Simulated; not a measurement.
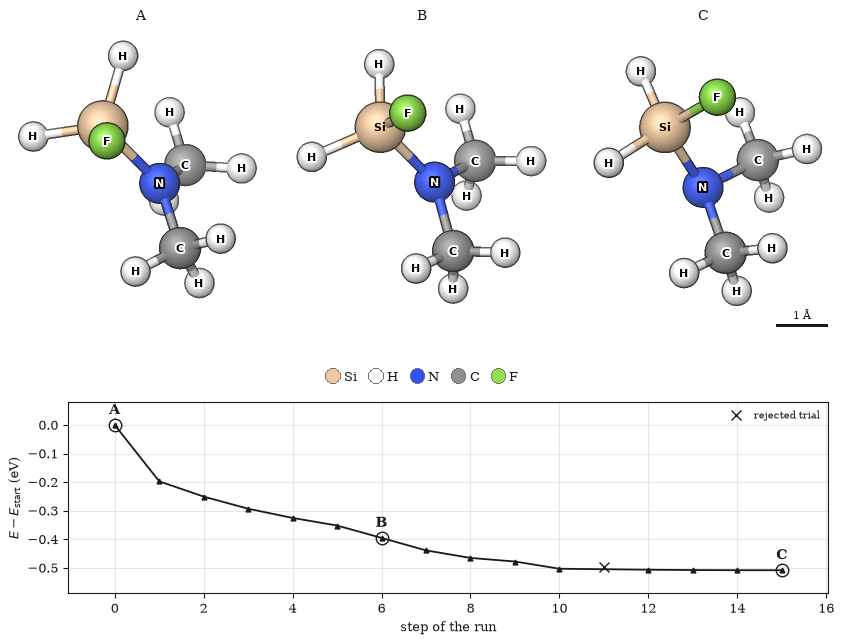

Frames of a relaxation of C2H8FNSi, marked on the history of the run. Style: ball-and-stick. Shown from a free direction.

The run prepares the start of a later molecular dynamics calculation, from a guessed geometry.

Theory: RKS PBE-D4/STO-3G. (no spin polarisation; force threshold 0.02 eV/Å; at most 40 steps)

What happens along the run?

Answer. The energy falls by 0.508 eV in 14 accepted moves (15 points after the start). The largest force component goes from 3 to 0.0081 eV/Å. The line search rejected the trial step at point 11 of the run, counted from 0. The atom that moves furthest after the best rigid fit is the F atom (1.35 Å). Largest moves by element: F 1.35 Å, H 1.25 Å, N 0.44 Å, C 0.40 Å, Si 0.03 Å. Among the contacts that change: F–Si 1.589 → 1.655 Å, N–Si 1.819 → 1.779 Å, C–N 1.470 → 1.500 Å, C–H 1.110 → 1.119 Å. Bond angles that change, for instance: C–N–C 120.0° → 110.2°, N–C–H 109.5° → 114.3°, N–Si–F 109.5° → 113.9°. The run took 79 s on 1 thread of Arm Neoverse N1, with other jobs on the host, peak memory 0.15 GiB. From step 0 to 6: an H atom moves most (0.75 Å), energy −0.395 eV. From step 6 to 15: the F atom moves most (0.72 Å), energy −0.113 eV.

```csv
step,"E − E(0), eV","largest force component, eV/Å",note
0,0.0000,2.9921,
1,-0.1971,1.6015,
2,-0.2505,0.2621,
3,-0.2929,0.3451,
4,-0.3252,0.5753,
5,-0.3517,0.6358,
6,-0.3950,0.2644,
7,-0.4388,0.1417,
8,-0.4651,0.3129,
9,-0.4777,0.5417,
10,-0.5029,0.1114,
11,-0.4966,0.4197,rejected
12,-0.5063,0.0323,
13,-0.5075,0.1450,
14,-0.5080,0.0330,
15,-0.5081,0.0081,
```

Limits of the set-up: STO-3G is a minimal basis, so the numbers are rough.
